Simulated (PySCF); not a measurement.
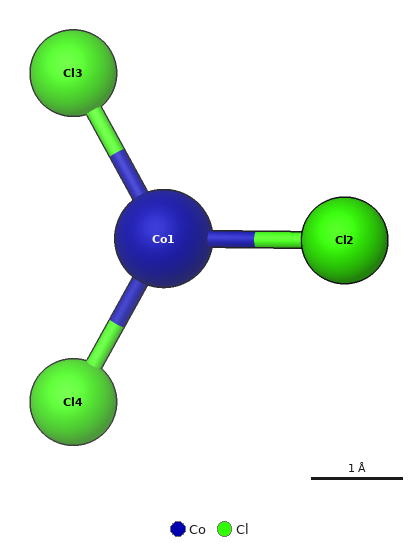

*The input geometry (ball-and-stick view, seen at a tilt; atoms are numbered from 1 in the order of the input). Sticks mark near contacts.*

## Run report: CoCl3, frequency calculation

CoCl3, multiplicity 5, computed with UKS-based PBE0, Co def2-TZVP, Cl def2-TZVP; non-relativistic Hamiltonian; density fitting (PySCF 2.14.0).

## Input
```python
from pyscf import gto, scf, dft
mol = gto.M(atom='''
Co     0.000000    -0.000000     0.000000
Cl     2.090515    -0.000000     0.000000
Cl    -1.045258     1.810439     0.000000
Cl    -1.045258    -1.810439    -0.000000''',
    basis={'Co': 'def2-TZVP', 'Cl': 'def2-TZVP'},
    charge=0, spin=4)
mf = dft.UKS(mol, xc='PBE0')
mf.grids.atom_grid = (75, 302)
aux = {'Co': 'def2-universal-JKFIT', 'Cl': 'def2-universal-JKFIT'}
mf = mf.density_fit(auxbasis=aux)
mf.conv_tol = 1e-09
mf.diis_space = 10
mf.max_cycle = 60
mf.verbose = 4
mf.kernel()
```

The script is an equivalent of the set-up of the self-consistent field. The run itself was carried out by a driver, which started from the orbitals of the step before it where there was one and computed the further properties.

Hardware: 4 threads of AMD EPYC (Zen 5), 32 GiB of memory available, shared host.

Launched with:
```bash
OMP_NUM_THREADS=4 python axn.py task.json out
```

## Output
```
init E= -2762.84290789557
  alpha nocc = 41  HOMO = -0.345560708713986  LUMO = 0.0038371660026435
  beta  nocc = 37  HOMO = -0.336574219468627  LUMO = -0.190008019008178
  HOMO = -0.336574219469  LUMO = -0.190008019008  gap/eV = 3.98827
cycle= 1 E= -2762.84290789551  delta_E= 5.78e-11  |g|= 1.54e-05  |ddm|= 7.02e-06
  alpha nocc = 41  HOMO = -0.345562253478059  LUMO = 0.00383600251860727
  beta  nocc = 37  HOMO = -0.336574327953866  LUMO = -0.190013900328521
  HOMO = -0.336574327954  LUMO = -0.190013900329  gap/eV = 3.98811
cycle= 2 E= -2762.84290789425  delta_E= 1.26e-09  |g|= 7.17e-05  |ddm|= 3.12e-05
  alpha nocc = 41  HOMO = -0.345561097414053  LUMO = 0.00383694806829027
  beta  nocc = 37  HOMO = -0.336574342706431  LUMO = -0.190009147148994
  HOMO = -0.336574342706  LUMO = -0.190009147149  gap/eV = 3.98824
cycle= 3 E= -2762.84290789558  delta_E= -1.33e-09  |g|= 1.14e-06  |ddm|= 2.62e-05
  alpha nocc = 41  HOMO = -0.345561058875859  LUMO = 0.0038369386394308
  beta  nocc = 37  HOMO = -0.336574289427432  LUMO = -0.190009184193425
  HOMO = -0.336574289427  LUMO = -0.190009184193  gap/eV = 3.98824
cycle= 4 E= -2762.84290789558  delta_E= 1.82e-12  |g|= 5.28e-07  |ddm|= 1.11e-06
  alpha nocc = 41  HOMO = -0.345561061481003  LUMO = 0.0038369428051972
  beta  nocc = 37  HOMO = -0.336574278381491  LUMO = -0.19000920315669
  HOMO = -0.336574278381  LUMO = -0.190009203157  gap/eV = 3.98824
Extra cycle  E= -2762.84290789558  delta_E= -2.27e-12  |g|= 5e-07  |ddm|= 1.69e-06
converged SCF energy = -2762.84290789558  <S^2> = 6.0168771  2S+1 = 5.0067463
```

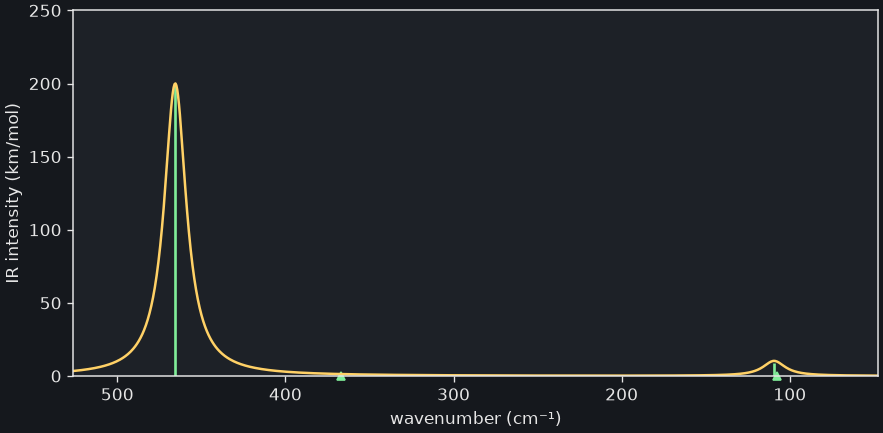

*Harmonic infrared spectrum, unscaled: sticks (degenerate modes added up, dark ones marked on the axis) with a Lorentzian envelope of 16 cm⁻¹ full width, scaled to the tallest stick.*

6 modes from 108 to 466 cm⁻¹, none imaginary. The strongest line is at 466 cm⁻¹ (200 km/mol). All modes, in cm⁻¹ (km/mol): 108 (0.6), 108 (0.6), 110 (9.2), 367 (0.0), 466 (100), 466 (100).

## Key numbers

| quantity | value |
| --- | --- |
| outcome | converged |
| total energy | −2762.842908 hartree |
| ⟨S²⟩ | 6.017 |
| zero-point energy | 0.003698 hartree |
| dipole moment | 0.00 D |
| wavenumbers, lowest and highest | 108 and 466 cm⁻¹ |
| wall time | 34 s (CPU time 2.3 min) |
| peak memory | 1.6 GiB |
